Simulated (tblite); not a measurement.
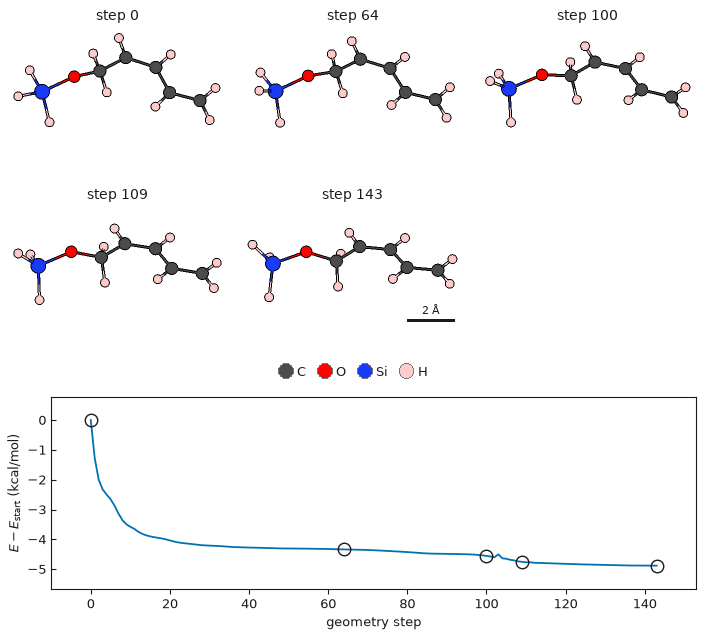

Frames of a relaxation of C5H10OSi, marked on the history of the run. The picture is a ball-and-stick view, seen at a tilt.

Computed with tblite 0.8.0, GFN2-xTB geometry optimisation, gas phase. 

Q: Describe the path.

A: The atom that moves furthest after the best rigid fit is an H atom (1.38 Å). By element the largest moves are H 1.38 Å, C 0.54 Å, Si 0.40 Å, O 0.34 Å. Near-neighbour distances that change, for instance: H–Si 1.493 → 1.452 Å, O–Si 1.655 → 1.618 Å, C–C 1.355 → 1.329 Å, C–O 1.419 → 1.397 Å. Bond angles that change, for instance: C–O–Si 118.2° → 129.4°, O–Si–H 110.0° → 99.0°, H–Si–H 109.4° → 114.0°. Among other motions, groups turn about C–C by about 55°. After 143 geometry steps the energy has fallen by 4.88 kcal/mol. From step 0 to 64: an H atom moves most (0.39 Å), energy −4.34 kcal/mol. From step 64 to 100: an H atom moves most (0.47 Å), energy −0.22 kcal/mol. From step 100 to 109: an H atom moves most (0.33 Å), energy −0.20 kcal/mol. From step 109 to 143: an H atom moves most (0.45 Å), energy −0.13 kcal/mol.

Time and hardware: the GFN2-xTB geometry optimisation behind this (17 atoms in its input) needed 0.72 s of wall time on one thread of Arm Neoverse V2, with a peak memory of 0.18 GiB. The host was shared with other jobs.
